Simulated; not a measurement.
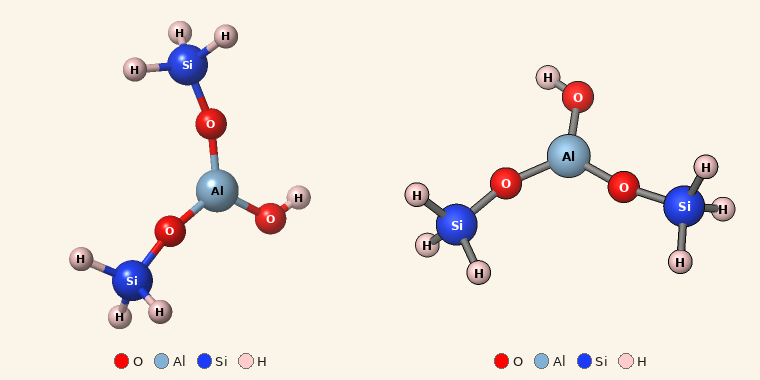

Both panels show the same species.

The geometry was computed by an optimisation with PBE0-D4/def2-TZVP.

Question: Which formula does it have?

Answer: AlH7O3Si2, 13 atoms: 1 aluminium, 7 hydrogen, 3 oxygen and 2 silicon.

Question: Name functional groups in it.

Answer: Among them: Si–H bond, Si–O bond.

Question: Give a SMILES string for it.

Answer: [OH][Al]([O][SiH3])[O][SiH3]

Question: How many bonds of each kind are drawn?

Answer: 6 Si–H, 3 Al–O, 2 O–Si, 1 O–H.

The parts below concern this one geometry. Atoms keep their numbers from picture to picture.

**Shape**

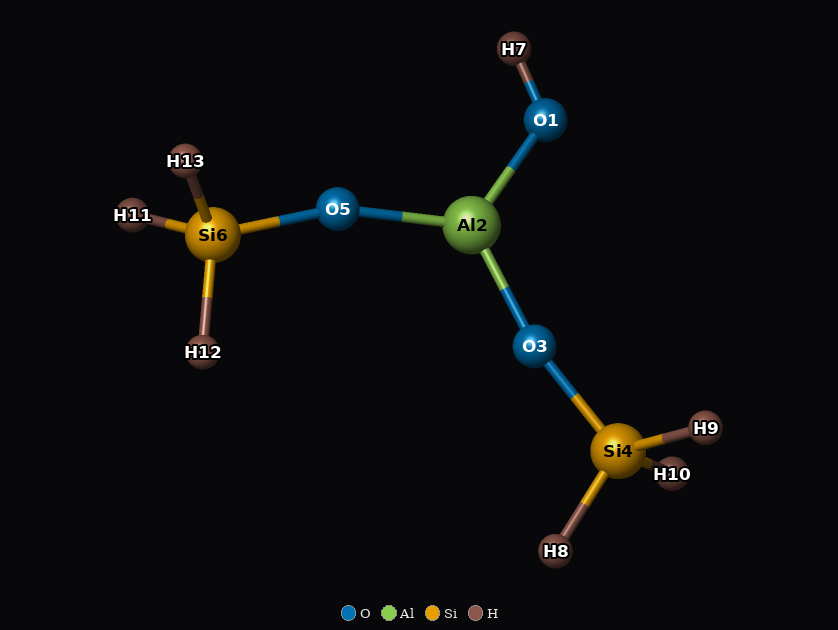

Numbered structure.

Give these bond angles: Al2–O1–H7, O1–Al2–O3, O1–Al2–O5, O3–Al2–O5, Al2–O3–Si4, O3–Si4–H8, O3–Si4–H9, O3–Si4–H10, Al2–O5–Si6, O5–Si6–H11, O5–Si6–H12, O5–Si6–H13.

```json
{"angle": "Al2–O1–H7", "degrees": "122.4"}
{"angle": "O1–Al2–O3", "degrees": "118.6"}
{"angle": "O1–Al2–O5", "degrees": "121.1"}
{"angle": "O3–Al2–O5", "degrees": "120.3"}
{"angle": "Al2–O3–Si4", "degrees": "168.1"}
{"angle": "O3–Si4–H8", "degrees": "109.7"}
{"angle": "O3–Si4–H9", "degrees": "110.2"}
{"angle": "O3–Si4–H10", "degrees": "110.4"}
{"angle": "Al2–O5–Si6", "degrees": "161.4"}
{"angle": "O5–Si6–H11", "degrees": "109.7"}
{"angle": "O5–Si6–H12", "degrees": "110.9"}
{"angle": "O5–Si6–H13", "degrees": "109.7"}
```

**Dipole moment**

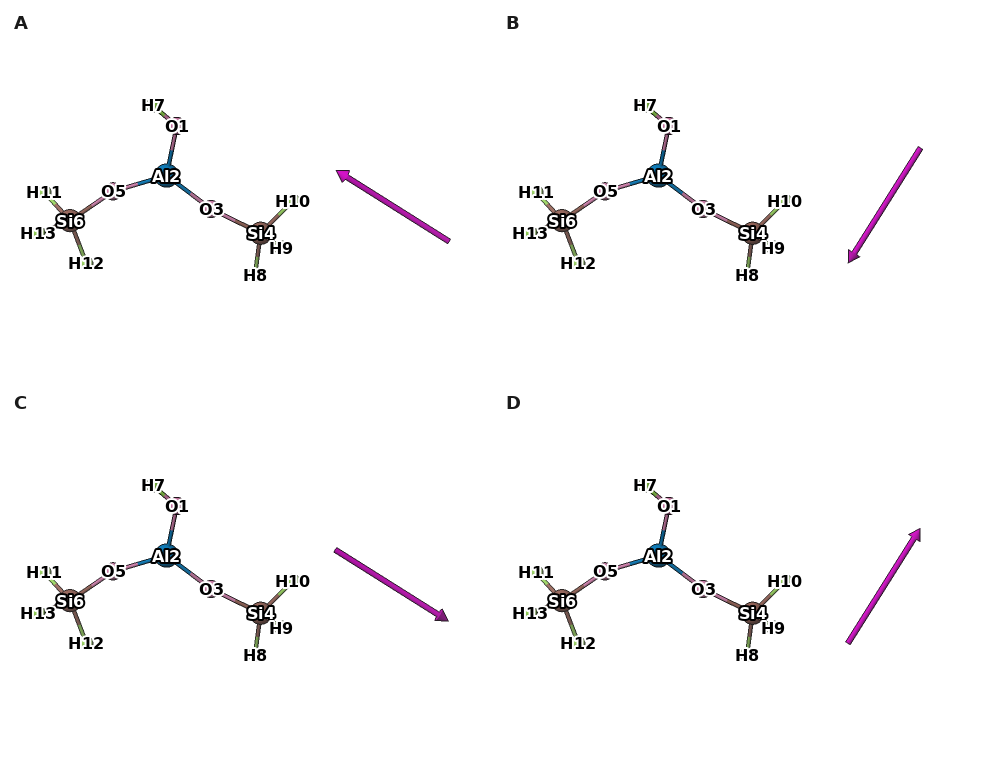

The same molecule four times, each with an arrow. Method: RKS ωB97M-V/def2-TZVPP.

Question: Which arrow points along the dipole moment, from the negative to the positive end?

Answer: A. The dipole moment is 1.23 D; it points from the side of H8 to the side of H11, H13 (the outermost atoms at the two ends).

**Charges**

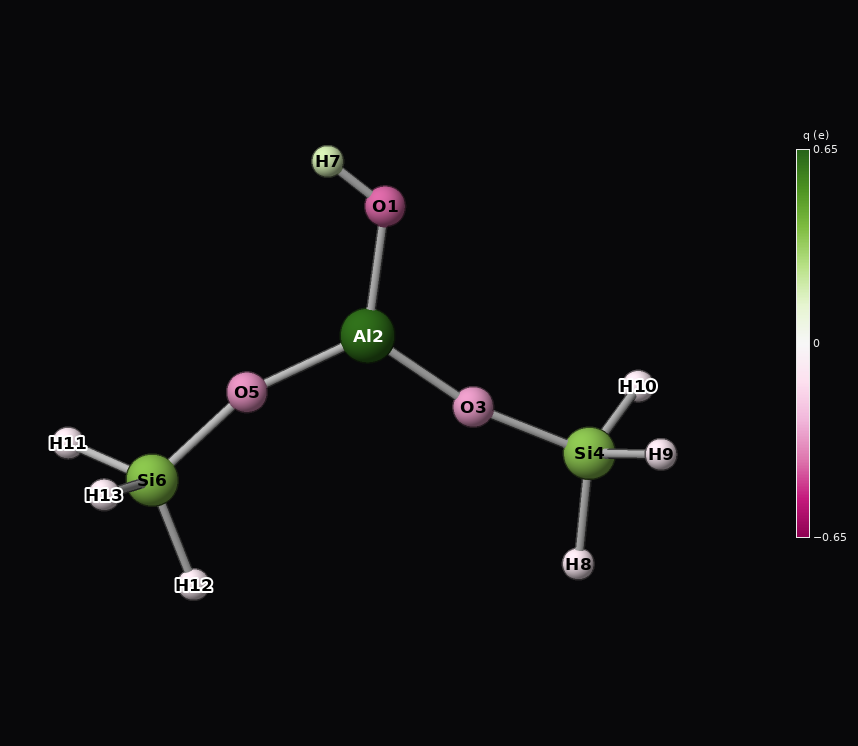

Atoms are coloured by their Mulliken charges. Level of theory: RKS B3LYP-D4/def2-TZVPP.

Give the Mulliken charges atom by atom.

```tsv
atom	value (e)
O1	−0.41
Al2	0.62
O3	−0.31
Si4	0.36
O5	−0.33
Si6	0.37
H7	0.18
H8	−0.08
H9	−0.08
H10	−0.08
H11	−0.08
H12	−0.07
H13	−0.08
```

**Vibrations**

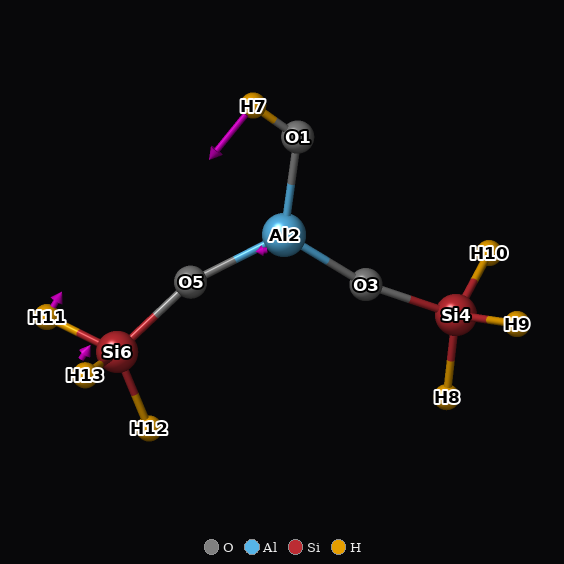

The arrows show one normal mode. Harmonic vibrations computed with RKS PBE0-D4/def2-TZVP at a stationary point of the same level.

Question: Estimate its harmonic wavenumber.

Answer: 697 cm⁻¹; it is mode 13 of 33 counted from the lowest.

Mulliken values depend strongly on the basis set and can even reverse the polarity of a bond.

Wall times with 13 atoms in the input: B3LYP-D4/def2-TZVPP single point, 5.5 s; wB97M-V/def2-TZVPP single point, 11 s; PBE0-D4/def2-TZVP relaxation, 2 min; PBE0-D4/def2-TZVP vibrational analysis, 2.8 min. They ran on 8 threads of Arm Neoverse V1. Launch command: `dft run in.yaml --threads 8 --pin off --events-out ev --progress --plain --max-ram 18278MiB`. The times give a sense of scale, and aren't a controlled comparison. The hosts were shared, so the times are rough. The program was a development build.
